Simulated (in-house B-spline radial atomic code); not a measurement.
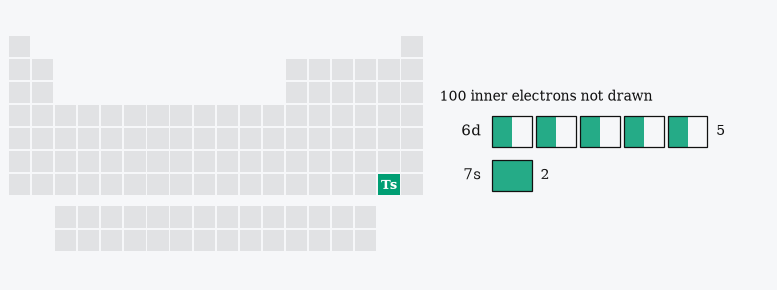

**Figure 1.** Left, the place of tennessine in the periodic table; right, the outer shells as the input fills them: a box for each of the 2l + 1 orbitals, shaded by the share of the shell that is filled, with the electron count at the right.

RPA and GW calculation for Ts¹⁰⁺

- system: Ts¹⁰⁺, configuration [Rn] 5f14 6d5 7s2.
- method: RPA, second-order and SOSEX correlation energies and G0W0 (contour deformation) on a scalar-relativistic (spin-free one-electron X2C) mean field, all electrons, B-spline basis (in-house B-spline radial atomic code)

## Input
```
Z = 117
electrons = 107.0
configuration = [Rn] 5f14 6d5 7s2
hamiltonian = x2c
method = pbe0
lmax = 9
frequency_step = 3.5
rms_radius = 6.128898200322215
spin_polarised = True
box_radius = 6.62
intervals = 64
```

The run was one of a batch that the task file lists, launched with:
```bash
python <driver script> task.json out
```

The program writes its results to a structured record and prints no log; tables and figures of this report are taken from that record.

## Outcome

- outcome: refused by the program
- hardware: 1 thread of Arm Neoverse N1, 54 GiB of memory available, shared host

## Diagnosis

The program refused the input; the driver noted: an empty level lies below or at an occupied one.

Timing: the run behind this lasted 1.1 s of wall time on one thread of Arm Neoverse N1. The machine was shared with other jobs, which can slow a run.
